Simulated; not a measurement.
# EuFe2As2: the cost of one run

Program: an electronic-structure code. Level of theory: DFT r²SCAN, scalar-relativistic, plane waves, PAW (the target; the first runs use scalar-relativistic PBE). These are calculated values, not measurements.

3 further runs of the same task are left out: 3 that didn't finish.

## 1. Starting point

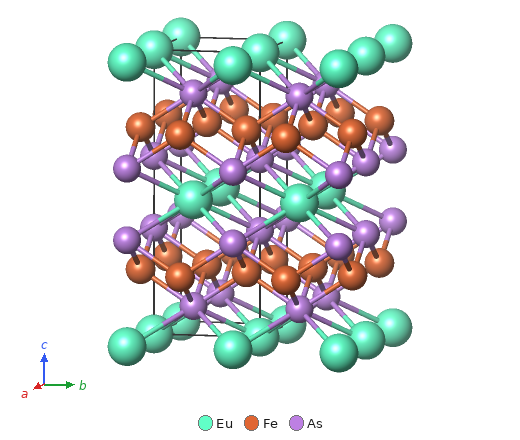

Start, viewed slightly off an axis; europium green, iron orange, arsenic purple. 2×2×1 cells are drawn. Atoms on the faces are drawn again on the opposite ones. The cell drawn here is the conventional one.

As a file:

```cif
data_structure
_symmetry_space_group_name_H-M 'I4/mmm'
_symmetry_Int_Tables_number 139
_cell_length_a 4.1476
_cell_length_b 4.1476
_cell_length_c 10.8618
_cell_angle_alpha 90.000
_cell_angle_beta 90.000
_cell_angle_gamma 90.000
_cell_volume 186.85
loop_
_atom_site_label
_atom_site_type_symbol
_atom_site_symmetry_multiplicity
_atom_site_Wyckoff_symbol
_atom_site_fract_x
_atom_site_fract_y
_atom_site_fract_z
_atom_site_occupancy
Eu1 Eu 2 a 0.00000 0.00000 0.00000 1
Fe1 Fe 4 d 0.00000 0.50000 0.25000 1
As1 As 4 e 0.00000 0.00000 0.37400 1
```

Starting moments: Eu 7.00; Fe 2.50 μB.

## 2. Full relaxation (PBE, 6×6×6 mesh)

File input.yaml:

```yaml
crystal:
  lattice:
    - [-2.0738120846, 2.0738120846, 5.4309237265]
    - [2.0738120846, -2.0738120846, 5.4309237265]
    - [2.0738120846, 2.0738120846, -5.4309237265]
  atoms:
    - { symbol: Eu, position: [0.0, 0.0, 0.0], spin: 7.0 }
    - { symbol: Fe, position: [0.75, 0.25, 0.5], spin: 2.5 }
    - { symbol: Fe, position: [0.25, 0.75, 0.5], spin: 2.5 }
    - { symbol: As, position: [0.374, 0.374, 0.0] }
    - { symbol: As, position: [0.626, 0.626, 0.0] }
basis:
  ecutwfc: 420
  ecutrho_ratio: 4
kpoints:
  mp_grid: { grid: [6, 6, 6] }
hamiltonian:
  xc: pbe
scf:
  occupations: { method: gaussian, width: 0.05 }
output:
  forces: true
  stress: true
  eigenvalues: true
  populations: true
magnetization:
  spin_polarized: true
relax:
  f_tol: 0.03
  max_steps: 60
  cell: { stress_tol: 0.3 }
```

Started as:

```sh
$ dft run input.yaml --threads 4 --pin off --max-ram 7168MiB --backend cpu --events-out ev --progress --plain --runs-dir out
```

**Question.** How long does this run take on 4 threads of Arm Neoverse V2, shared host, and how much memory does it need?

About 1.7 min, with a peak of 0.75 GiB.
